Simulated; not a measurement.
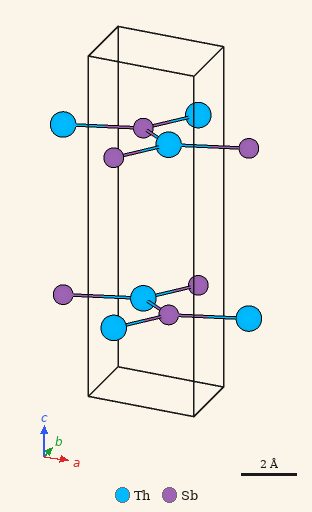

This is the input geometry for a relaxation of a crystal of ThSb (built on the hBN type). Style: ball-and-stick. Shown: the cell of the calculation, slightly off an axis.

Case: volume × 1.040.

Method: DFT PBEsol, scalar-relativistic, plane waves, PAW.

Input
```yaml
crystal:
  lattice:
    - [5.25058496, 0.0, 0.0]
    - [-2.62529248, 4.5471399601, 0.0]
    - [0.0, 0.0, 12.8756393971]
  atoms:
    - { symbol: Th, position: [0.3333333333, 0.6666666667, 0.25] }
    - { symbol: Th, position: [0.6666666667, 0.3333333333, 0.75] }
    - { symbol: Sb, position: [0.3333333333, 0.6666666667, 0.75] }
    - { symbol: Sb, position: [0.6666666667, 0.3333333333, 0.25] }
basis:
  ecutwfc: 420
  ecutrho_ratio: 4
kpoints:
  mp_grid: { grid: [8, 8, 2] }
hamiltonian:
  xc: pbesol
scf:
  occupations: { method: gaussian, width: 0.05 }
output:
  forces: true
  stress: true
  eigenvalues: true
  write_density: true
  write_potential: true
  elf: true
  volumetric_format: npy
relax:
  f_tol: 0.01
  max_steps: 40
  cell: { stress_tol: 0.1, fix: [volume] }
```

Command:
```bash
dft run input.yaml --threads 4 --pin off --max-ram 4096MiB --backend cpu --events-out ev --progress --plain --runs-dir out
```

Question: Predict the outcome.

Answer: Over 2 accepted moves (3 points after the start) the energy falls by 3.4 meV per atom. All forces vanish by symmetry, so only the cell relaxes. The pressure goes from −1.36 to −0.74 GPa. At 1 point the geometry stayed and the basis and grid were re-selected for the new cell (energy shift of less than 0.05 meV per atom at most each time). No atom moves by more than 0.005 Å relative to the cell. The drawn cell changes at constant volume: a = b 5.251 → 5.203 Å (−0.9 %), c 12.876 → 13.110 Å (+1.8 %). Among the contacts that change: Th1–Sb4 3.031 → 3.004 Å. The space group stays P6_3/mmc (No. 194).

History of the run:

```tsv
step	E − E(0), meV/atom	pressure, GPa	note
0	0.00	-1.36	
1	-3.25	-0.86	
2	-3.37	-0.74	
3	-3.38	-0.74	same geometry, new basis
```

Final geometry:

```
CELL_PARAMETERS angstrom
5.20349 0.00000 0.00000
-2.60175 4.50636 0.00000
0.00000 0.00000 13.10975
ATOMIC_POSITIONS crystal
Th 0.33333 0.66667 0.25000
Th 0.66667 0.33333 0.75000
Sb 0.33333 0.66667 0.75000
Sb 0.66667 0.33333 0.25000
```

After the run, drawn alike:

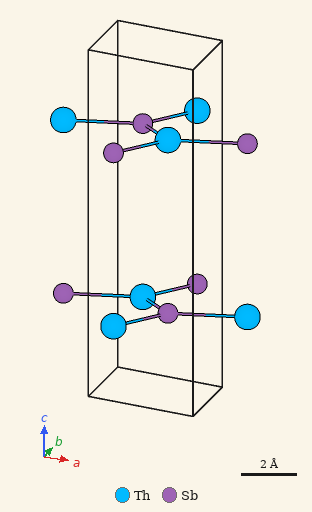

Time and hardware: a run of the PBEsol fixed-volume relaxation behind this (4 atoms in its input) took 16 s of wall time on 4 threads of Intel Xeon at 2.6 GHz (Ice Lake). The host was shared, and the program was a development build.
